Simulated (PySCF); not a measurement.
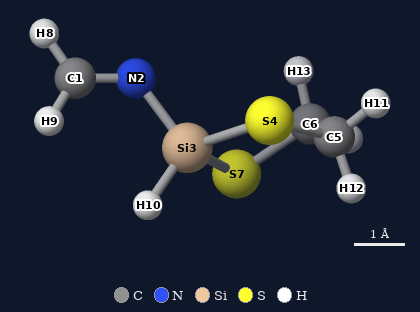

Figure 1. The structure (ball-and-stick view, seen at a tilt; atoms are numbered from 1 in the order of the input). Bond lengths as drawn: C–C 1.51 Å, C–H 1.10 to 1.11 Å, C–N 1.26 Å, C–S 1.83 to 1.84 Å, H–Si 1.50 Å, N–Si 1.76 Å and S–Si 2.13 to 2.14 Å.

## C3H7NS2Si: excited-state calculation

The run: excited-state calculation of C3H7NS2Si, SMILES C=N[SiH]1SCCS1. Method and program: TDDFT CAM-B3LYP/def2-SVPD, vertical, gas phase, core orbitals frozen in the response (PySCF 2.14.0).

The geometry comes from this level: PBE0-D3(BJ)/def2-SVP. It belongs to a series of runs on one base structure; here: H on Si replaced by N=CH2.

### The input
```
{"job": {"kind": "uv", "xc": "CAM-B3LYP", "basis": "def2-SVPD", "dynamic": true, "nstates": 6, "ntriplets": 0}, "charge": 0, "multiplicity": 1}
C      3.127474     0.393054     0.673492
N      1.884237     0.252427     0.849245
Si     0.766739    -0.044880    -0.472234
S     -0.700578     1.512996    -0.496781
C     -2.152137     0.428203    -0.202900
C     -1.802744    -0.772755     0.650346
S     -0.454809    -1.755494    -0.110794
H      3.799665     0.570662     1.533687
H      3.632985     0.352171    -0.316969
H      1.520504    -0.205594    -1.754811
H     -2.898391     1.057442     0.306845
H     -2.561179     0.113628    -1.174243
H     -1.503560    -0.464499     1.663410
H     -2.664933    -1.452497     0.734587
```

The first line tells a small driver script what to run in PySCF; the rest is the geometry in Å.

Hardware: 1 CPU thread, shared host.

Launched with:
```bash
OMP_NUM_THREADS=1 python <driver script> task.json out
```

### Log
```
coarse grid: 13536 points
cycle   1  E = -1258.4839143501  dE =  8.575e-01  |g| = 4.728e-01  |ddm| = 5.583e+00
cycle   2  E = -1258.4673775739  dE =  1.654e-02  |g| = 6.040e-01  |ddm| = 2.385e+00
cycle   3  E = -1258.5481483757  dE = -8.077e-02  |g| = 7.976e-02  |ddm| = 1.173e+00
cycle   4  E = -1258.5495606079  dE = -1.412e-03  |g| = 3.798e-02  |ddm| = 2.044e-01
cycle   5  E = -1258.5499524480  dE = -3.918e-04  |g| = 7.563e-03  |ddm| = 8.081e-02
cycle   6  E = -1258.5499684600  dE = -1.601e-05  |g| = 2.657e-03  |ddm| = 1.706e-02
cycle   7  E = -1258.5499706027  dE = -2.143e-06  |g| = 8.958e-04  |ddm| = 5.514e-03
final grid: 117640 points
cycle   8  E = -1258.6887147686  dE = -2.030e-05  |g| = 2.968e-03  |ddm| = 4.654e-02
cycle   9  E = -1258.6887141849  dE =  5.836e-07  |g| = 3.402e-03  |ddm| = 1.195e-02
cycle  10  E = -1258.6887171096  dE = -2.925e-06  |g| = 3.134e-04  |ddm| = 5.355e-03
cycle  11  E = -1258.6887171268  dE = -1.724e-08  |g| = 2.096e-04  |ddm| = 9.757e-04
cycle  12  E = -1258.6887171366  dE = -9.730e-09  |g| = 4.963e-05  |ddm| = 3.293e-04
cycle  13  E = -1258.6887171373  dE = -7.117e-10  |g| = 1.084e-05  |ddm| = 1.209e-04
```

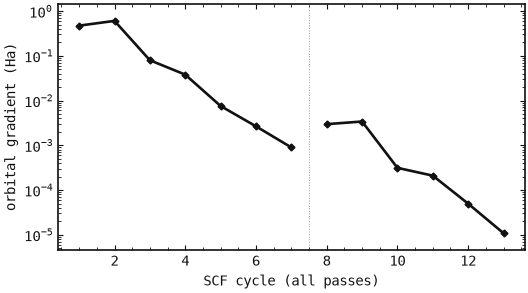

Figure 2. Convergence of the self-consistent field: orbital gradient against the SCF cycle. The dotted line marks the change from a coarse to the final integration grid. The first 7 cycles use a coarse grid, the final grid takes over at cycle 8, and the field converges after 13 cycles in all.

```
converged SCF energy = -1258.6887171373

Static polarisability (au): isotropic 107.470, principal 88.213 101.221 132.976

Singlet excitations
state   eV       nm        f      main configurations
  1   4.0762    304.2   0.00021   H-2->L 0.58, H-1->L 0.37
  2   5.3349    232.4   0.00732   H->L+1 0.60, H->L 0.21
  3   5.5862    221.9   0.00088   H-1->L+1 0.40, H-1->L 0.16, H-2->L+1 0.10
  4   5.6770    218.4   0.03085   H->L 0.69, H->L+1 0.18
  5   5.9028    210.0   0.01008   H-1->L 0.39, H-2->L 0.26, H-1->L+1 0.12
  6   6.5432    189.5   0.03089   H->L+2 0.46, H-1->L+1 0.20, H-2->L+1 0.09
```

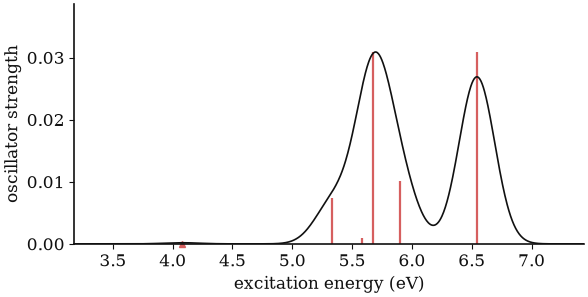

Figure 3. Computed excitations as sticks (degenerate states added up, dark ones marked on the axis), with a Gaussian envelope of 0.35 eV full width at half maximum, scaled to the tallest. Of the 6 states the lowest lies at 4.08 eV (f = 0.000); the strongest line is at 6.54 eV, or 189 nm (f = 0.031).

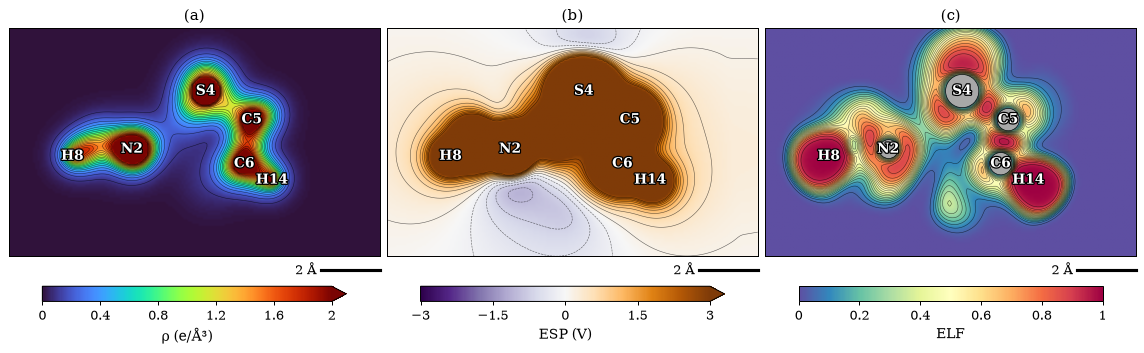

Figure 4. (a) total electron density; (b) molecular electrostatic potential; (c) electron localisation function on the plane of atoms S4, C5 and C6. Grey discs, where drawn, cover atomic cores. Atoms in the plane: N, S, C and H. C–S (1.84 Å): ρ at the midpoint is about 1.2 e/Å³; the ELF peaks at about 0.90 between the atoms, which marks localised, shared-pair bonding.

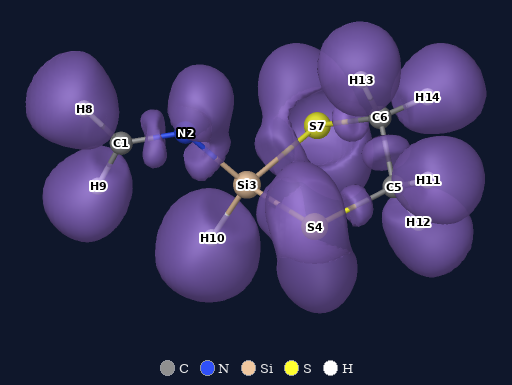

Figure 5. Isosurface of the ELF at 0.8 (purple), seen face on. Only the valence region is drawn (cores and ρ < 0.01 e/Å³ removed). Along the contacts the grid gives the following. C–N (1.26 Å): the ELF peaks at about 0.90 between the atoms (a multiple bond by its length, whose ELF region spreads away from the axis). C–C (1.51 Å): the ELF peaks at about 0.95 between the atoms, which marks a shared electron pair.

### Results in brief

```csv
quantity,value
outcome,converged
total energy,−1258.688717 hartree
HOMO,−8.30 eV
LUMO,−0.05 eV
dipole moment,0.02 D
mean polarisability,107.47 a.u.
lowest excitation,4.08 eV
wall time,2 min
peak memory,1 GiB
```

Hardware: one thread of Intel Xeon at 2.5 GHz. The machine was shared with other jobs.
